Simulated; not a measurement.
## Energy and gradient calculation of C$_{3}$H$_{9}$O$_{4}$P

C$_{3}$H$_{9}$O$_{4}$P, SMILES O=P(OC)(OC)OC, computed with MP2/STO-3G, RHF.

The geometry comes from this level: PBE0-D4/def2-TZVP.

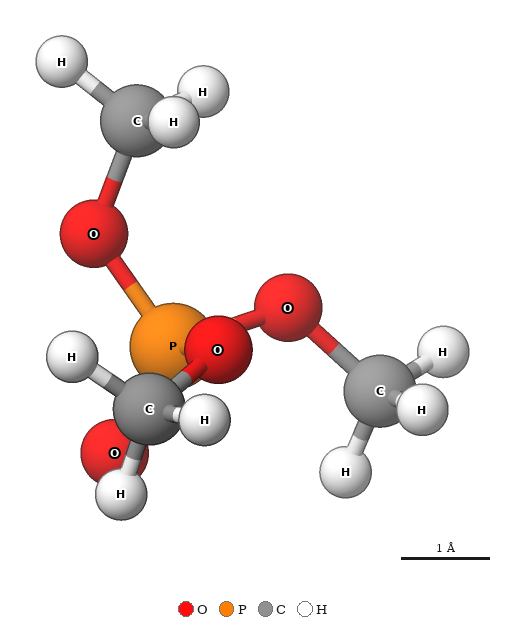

The structure (ball-and-stick view, seen at an oblique angle).

## The input
```yaml
crystal:
  periodic: [false, false, false]
  atoms:
    - {symbol: O, position_ang: [0.241710, -0.390440, 2.068480]}
    - {symbol: P, position_ang: [0.337860, -0.115170, 0.641090]}
    - {symbol: O, position_ang: [1.505940, -0.899910, -0.065030]}
    - {symbol: C, position_ang: [1.770940, -0.743630, -1.455030]}
    - {symbol: O, position_ang: [0.623810, 1.372590, 0.195530]}
    - {symbol: C, position_ang: [-0.194220, 2.416220, 0.718540]}
    - {symbol: O, position_ang: [-0.983020, -0.434210, -0.187110]}
    - {symbol: C, position_ang: [-1.764600, -1.568850, 0.180720]}
    - {symbol: H, position_ang: [0.862400, -0.892080, -2.042970]}
    - {symbol: H, position_ang: [2.176090, 0.249760, -1.654230]}
    - {symbol: H, position_ang: [2.506450, -1.501310, -1.719510]}
    - {symbol: H, position_ang: [-0.244580, 2.351100, 1.806860]}
    - {symbol: H, position_ang: [-1.199730, 2.356230, 0.296220]}
    - {symbol: H, position_ang: [0.270340, 3.355850, 0.425450]}
    - {symbol: H, position_ang: [-2.722950, -1.468490, -0.326220]}
    - {symbol: H, position_ang: [-1.276310, -2.491000, -0.144100]}
    - {symbol: H, position_ang: [-1.910120, -1.596660, 1.261330]}
basis:
  gaussian: {orbitals: STO-3G}
correlation: {method: mp2, frozen_orbitals: {C: 1, H: 0, O: 1, P: 5}}
accuracy: high
output: {forces: true, orbitals: {seedname: orbitals}}
```

Hardware: 1 thread of Arm Neoverse V2, 24 GiB of memory available, shared host.

Run as:
```bash
dft run run.yaml --threads 1 --pin off --max-ram 3480MiB --events-out events.jsonl --progress --plain --runs-dir runs
```

## What the program printed
```
Functional definition: HF
  name "HF"
  exchange = exact_x
  correlation = 0
1242 factors; integrals over basis functions are off by at most 3.2e-9 eV
mean field evaluation 1: about -20391.3417 eV, gradient 4.3e1 eV
mean field evaluation 2: about -20391.7554 eV, gradient 4.3e1 eV
mean field evaluation 4: about -20398.3680 eV, gradient 4.2e0 eV
mean field evaluation 8: about -20398.4323 eV, gradient 9.2e-4 eV
mean field -20398.43229805 eV, -749.6285603994 hartree, gradient 2.1e-8 eV, S^2 0.000000; 0 other end points of the search recorded, 0 dependent functions left out
12 core orbitals not correlated: weight in the atoms' cores, before any rotation towards them, 1.000 or more for the frozen orbitals, at most 0.000 for the correlated occupied ones
reference -20398.43229805 eV, -749.6285603994 hartree; 25, 25 occupied and 16, 16 virtual orbitals, 1242 factors
second order -9.17975049 eV of doubles, -0.00000000 eV of singles
the calculation of the forces begins
Total energy: -20407.61204854 eV, -749.9659100075 hartree
Atom 0 at     0.241710    -0.390440     2.068480 Å, force    -0.228711    -0.973454     4.957114 eV/Å
Atom 1 at     0.337860    -0.115170     0.641090 Å, force    -0.880687    -0.586631     2.193183 eV/Å
Atom 2 at     1.505940    -0.899910    -0.065030 Å, force     3.560317    -2.709956    -0.850385 eV/Å
Atom 3 at     1.770940    -0.743630    -1.455030 Å, force    -0.419110     0.258526     0.459483 eV/Å
Atom 4 at     0.623810     1.372590     0.195530 Å, force     1.991560     3.698319    -2.630966 eV/Å
Atom 5 at    -0.194220     2.416220     0.718540 Å, force     0.159872    -0.815527    -0.090349 eV/Å
Atom 6 at    -0.983020    -0.434210    -0.187110 Å, force    -3.174213     0.533278    -3.553811 eV/Å
Atom 7 at    -1.764600    -1.568850     0.180720 Å, force     0.725046     0.465933     0.035771 eV/Å
Atom 8 at     0.862400    -0.892080    -2.042970 Å, force    -0.588902    -0.066939    -0.806734 eV/Å
Atom 9 at     2.176090     0.249760    -1.654230 Å, force     0.375395     0.793333    -0.557603 eV/Å
Atom 10 at     2.506450    -1.501310    -1.719510 Å, force     0.603335    -0.534257    -0.448839 eV/Å
Atom 11 at    -0.244580     2.351100     1.806860 Å, force    -0.294515     0.259754     0.984503 eV/Å
Atom 12 at    -1.199730     2.356230     0.296220 Å, force    -0.977332     0.250879    -0.132987 eV/Å
Atom 13 at     0.270340     3.355850     0.425450 Å, force     0.206551     0.881306    -0.119426 eV/Å
Atom 14 at    -2.722950    -1.468490    -0.326220 Å, force    -0.853303    -0.124062    -0.274038 eV/Å
Atom 15 at    -1.276310    -2.491000    -0.144100 Å, force     0.139005    -0.975067    -0.122382 eV/Å
Atom 16 at    -1.910120    -1.596660     1.261330 Å, force    -0.344308    -0.355436     0.957467 eV/Å
Dipole moment:    -0.199245     0.096707    -0.411386 e Å
```

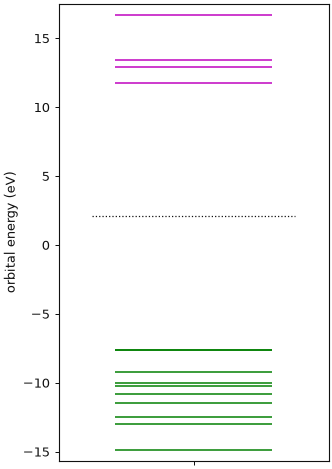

Orbital energies near the frontier (SCF reference); the dotted line parts filled from empty levels, and levels within 0.02 eV of each other stand side by side. Highest filled −7.59 eV, lowest empty 11.76 eV, 19.35 eV apart.

## Key numbers

| quantity | value |
| --- | --- |
| outcome | converged |
| total energy | −749.965910 hartree |
| SCF energy | −749.628560 hartree |
| MP2 energy | −749.965910 hartree |
| correlation energy | −0.337350 hartree |
| basis functions | 53 |
| largest force | 5.057 eV/Å |
| SCF solution under orbital rotations | stable |
| HOMO of the SCF reference | −7.59 eV |
| LUMO of the SCF reference | 11.76 eV |
| wall time | 4.8 s |
| peak memory | 0.39 GiB |
